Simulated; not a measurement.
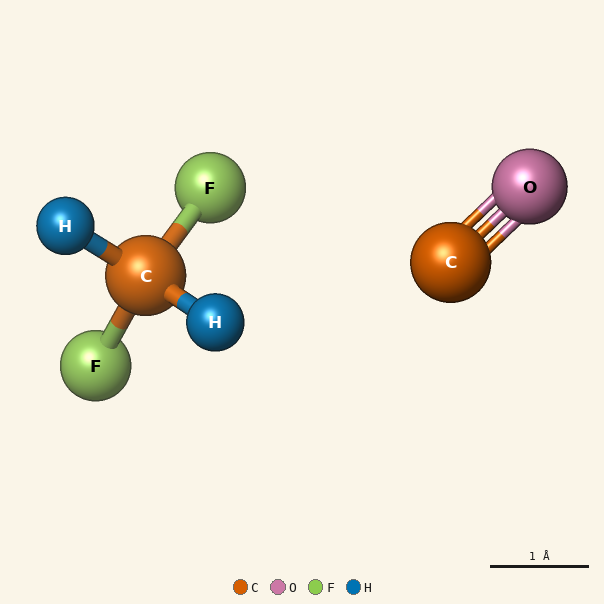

The structure as it stands in the input.

Input file:

```yaml
crystal:
  periodic: [false, false, false]
  atoms:
    - {symbol: C, position_ang: [0.051000, -0.350200, -2.284600]}
    - {symbol: O, position_ang: [0.089900, 0.399500, -3.124600]}
    - {symbol: F, position_ang: [-0.896900, -0.500700, 1.921300]}
    - {symbol: C, position_ang: [0.036700, -0.046400, 1.066000]}
    - {symbol: F, position_ang: [-0.391300, 1.129900, 0.568200]}
    - {symbol: H, position_ang: [0.969900, 0.125600, 1.619300]}
    - {symbol: H, position_ang: [0.140800, -0.757600, 0.234400]}
basis:
  gaussian: {orbitals: def2-SVP}
hamiltonian: {xc: pbe, dispersion: d4}
relax: {f_tol: 0.03, max_steps: 250}
```

It was started with:

```sh
dft run in.yaml --threads 4 --pin off --events-out ev --progress --plain --max-ram 9574MiB
```

What the program printed (its end):

```
mean field -9569.12635439 eV, -351.6589073371 hartree, gradient 1.5e-5 eV, S^2 0.000000; 1 other end points of the search recorded, 0 dependent functions left out
the calculation of the forces begins
reference -9569.12637597 eV, -351.6589081302 hartree; 20, 20 occupied and 60, 60 virtual orbitals, 871 factors
Total energy: -9569.20019140 eV, -351.6616207970 hartree
Atom 0 at     0.104732    -0.275902    -2.302589 Å, force     0.000939    -0.001989     0.002546 eV/Å
Atom 1 at    -0.228186     0.507245    -3.062999 Å, force    -0.000999     0.002040    -0.002429 eV/Å
Atom 2 at    -1.084636    -0.375545     1.718879 Å, force     0.018293     0.003783    -0.009547 eV/Å
Atom 3 at     0.080613    -0.082712     1.082867 Å, force    -0.020873    -0.001138     0.007413 eV/Å
Atom 4 at    -0.109754     1.000103     0.271777 Å, force     0.001565    -0.002968     0.001792 eV/Å
Atom 5 at     0.855453     0.175187     1.841647 Å, force     0.000877     0.000129     0.000428 eV/Å
Atom 6 at     0.381878    -0.948276     0.450417 Å, force     0.000198     0.000143    -0.000203 eV/Å
Dipole moment:     0.272018    -0.117793     0.015316 e Å
```

Run time: the calculation behind this (7 atoms in its input) took 11 s on 4 threads of Arm Neoverse V1. The host was shared, and the program was a development build.
